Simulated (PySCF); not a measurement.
**What a change does: NMR shielding calculation on C₄H₈Se**

System: C₄H₈Se, SMILES CCC(C)=[Se].
Method of the first run: GIAO PBE0/STO-3G NMR shielding, non-relativistic, gas phase (PySCF 2.14.0).

The geometry comes from this level: PBE0-D3(BJ)/def2-SVP. Text and figures count atoms from 1; the logs count them from 0 in places.

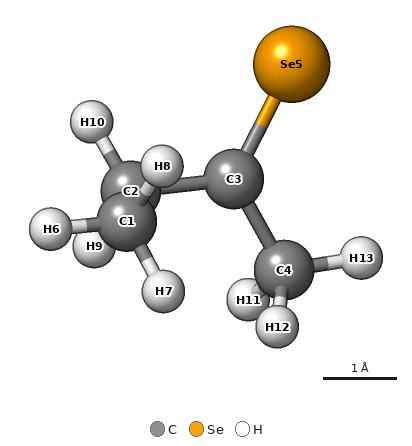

Figure 1. The structure (ball-and-stick view, seen at a tilt; atoms are numbered from 1 in the order of the input). Bond lengths as drawn: C–C 1.49 to 1.53 Å, C–H 1.10 Å and C–Se 1.77 Å.

### Input file, the first run
```
{"job": {"kind": "nmr", "xc": "PBE0", "basis": "STO-3G", "pop": true}, "charge": 0, "multiplicity": 1}
C     -1.649577    -0.093206     0.367973
C     -0.706049     0.537114    -0.658937
C      0.673666     0.742221    -0.100981
C      1.574195    -0.447451    -0.135716
Se     1.175676     2.290084     0.589389
H     -2.652450    -0.225045    -0.064279
H     -1.295868    -1.080834     0.701469
H     -1.738728     0.553757     1.253201
H     -0.641788    -0.118229    -1.546226
H     -1.114817     1.504968    -0.981809
H      1.795921    -0.707313    -1.186465
H      1.069365    -1.329356     0.296038
H      2.517444    -0.270232     0.394129
```

The first line tells a small driver script what to run in PySCF; the rest is the geometry in Å.

Hardware: 1 CPU thread, shared host.

### Output (the first run)
```
coarse grid: 47832 points
cycle   1  E = -2529.6112272963  dE = -2.596e+00  |g| = 5.756e-01  |ddm| = 4.356e+00
cycle   2  E = -2529.1744431678  dE =  4.368e-01  |g| = 1.213e+00  |ddm| = 3.233e+00
cycle   3  E = -2529.8256519956  dE = -6.512e-01  |g| = 7.845e-02  |ddm| = 2.020e+00
cycle   4  E = -2529.8294174705  dE = -3.765e-03  |g| = 7.984e-03  |ddm| = 2.094e-01
cycle   5  E = -2529.8294435846  dE = -2.611e-05  |g| = 2.423e-03  |ddm| = 1.680e-02
cycle   6  E = -2529.8294454516  dE = -1.867e-06  |g| = 7.931e-04  |ddm| = 4.109e-03
final grid: 100888 points
cycle   7  E = -2529.8294619884  dE =  5.619e-08  |g| = 8.868e-04  |ddm| = 2.130e-03
cycle   8  E = -2529.8294613708  dE =  6.176e-07  |g| = 1.589e-03  |ddm| = 3.356e-03
cycle   9  E = -2529.8294622069  dE = -8.361e-07  |g| = 3.110e-04  |ddm| = 2.602e-03
cycle  10  E = -2529.8294622414  dE = -3.451e-08  |g| = 3.968e-06  |ddm| = 4.659e-04
cycle  11  E = -2529.8294622414  dE =  4.547e-12  |g| = 1.984e-06  |ddm| = 7.276e-06
converged SCF energy = -2529.8294622414

GIAO shielding tensors (ppm)
atom      isotropic    diamagn.    paramagn.     s11        s22        s33       span
  0 C      211.813     244.096     -32.283    202.301    206.046    227.092     24.792
  1 C      192.639     244.575     -51.937    175.123    191.984    210.808     35.685
  2 C       13.293     252.732    -239.440   -177.895     18.407    199.366    377.262
  3 C      197.861     246.039     -48.178    181.237    191.174    221.172     39.935
  4 Se     692.591    2976.070   -2283.479  -1714.595   1262.235   2530.132   4244.727
  5 H       31.301      29.215       2.085     26.780     27.721     39.400     12.620
  6 H       31.598      31.538       0.060     26.328     30.380     38.085     11.757
  7 H       31.750      30.373       1.377     26.557     29.814     38.878     12.322
  8 H       30.006      31.726      -1.719     26.033     28.354     35.633      9.600
  9 H       29.601      30.622      -1.021     25.075     28.441     35.287     10.212
 10 H       30.161      30.080       0.082     25.906     28.120     36.459     10.553
 11 H       29.842      31.619      -1.777     25.211     29.716     34.600      9.389
 12 H       29.570      29.921      -0.351     24.825     28.793     35.092     10.267
```

For the second run the input was changed thus:
```diff
-"basis": "STO-3G"
+"basis": "def2-TZVP"
```

How does the second run compare with the first run?

The total energy of the second run is 17897.0 kcal/mol lower, which measures the change of settings and not a stability. The HOMO goes from −3.23 to −5.98 eV. The LUMO goes from 0.72 to −2.13 eV. The dipole moment goes from 2.48 to 2.93 D. Of all shieldings, the largest change is that of Se5, by −1052.2 ppm. The SCF takes 12 iterations against 11. The basis functions go from 46 to 220.

### Output (the second run)
```
coarse grid: 47832 points
cycle   1  E = -2558.3103581995  dE = -5.483e-01  |g| = 4.162e-01  |ddm| = 2.660e+00
cycle   2  E = -2558.2918827262  dE =  1.848e-02  |g| = 4.740e-01  |ddm| = 8.021e-01
cycle   3  E = -2558.3395839417  dE = -4.770e-02  |g| = 2.080e-01  |ddm| = 4.933e-01
cycle   4  E = -2558.3494860482  dE = -9.902e-03  |g| = 4.733e-02  |ddm| = 1.670e-01
cycle   5  E = -2558.3501103585  dE = -6.243e-04  |g| = 1.102e-02  |ddm| = 5.116e-02
cycle   6  E = -2558.3501455521  dE = -3.519e-05  |g| = 2.430e-03  |ddm| = 1.240e-02
cycle   7  E = -2558.3501469363  dE = -1.384e-06  |g| = 5.364e-04  |ddm| = 2.414e-03
final grid: 100888 points
cycle   8  E = -2558.3501915491  dE =  6.730e-08  |g| = 9.080e-04  |ddm| = 4.896e-03
cycle   9  E = -2558.3501906212  dE =  9.279e-07  |g| = 2.024e-03  |ddm| = 2.186e-03
cycle  10  E = -2558.3501917753  dE = -1.154e-06  |g| = 1.979e-04  |ddm| = 1.559e-03
cycle  11  E = -2558.3501917827  dE = -7.395e-09  |g| = 1.512e-05  |ddm| = 1.415e-04
cycle  12  E = -2558.3501917827  dE = -5.184e-11  |g| = 5.935e-06  |ddm| = 1.947e-05
converged SCF energy = -2558.3501917827

GIAO shielding tensors (ppm)
atom      isotropic    diamagn.    paramagn.     s11        s22        s33       span
  0 C      166.229     245.370     -79.141    152.756    159.475    186.455     33.699
  1 C      132.705     244.427    -111.722    108.847    122.595    166.673     57.827
  2 C     -122.993     244.704    -367.697   -341.936   -174.725    147.684    489.620
  3 C      142.363     247.254    -104.891    115.215    131.099    180.774     65.559
  4 Se    -359.630    3002.624   -3362.255  -2646.219   -120.821   1688.149   4334.368
  5 H       30.041      28.906       1.135     26.728     27.284     36.111      9.383
  6 H       30.140      30.419      -0.279     26.082     29.485     34.852      8.770
  7 H       30.266      29.537       0.729     26.522     29.353     34.923      8.401
  8 H       28.131      30.674      -2.542     25.873     27.772     30.750      4.877
  9 H       27.906      29.959      -2.053     24.129     29.086     30.502      6.374
 10 H       28.622      29.179      -0.558     25.638     27.762     32.466      6.828
 11 H       28.019      30.382      -2.364     24.816     28.745     30.496      5.680
 12 H       28.001      29.441      -1.440     24.373     29.044     30.587      6.214
```

### The two runs side by side

```tsv
quantity	the first run	the second run
outcome	converged	converged
total energy (hartree)	−2529.829462	−2558.350192
HOMO (eV)	−3.23	−5.98
LUMO (eV)	0.72	−2.13
dipole moment (D)	2.48	2.93
shielding of C1 (ppm)	211.8	166.2
shielding of C2 (ppm)	192.6	132.7
shielding of C3 (ppm)	13.3	−123.0
shielding of C4 (ppm)	197.9	142.4
shielding of Se5 (ppm)	692.6	−359.6
shielding of H9 (ppm)	30.0	28.1
shielding of H12 (ppm)	29.8	28.0
SCF iterations	11	12
basis functions	46	220
wall time (shared host)	3.8 s	27 s
```

For both runs: Spin–orbit coupling is left out, which matters for the heavy atoms.
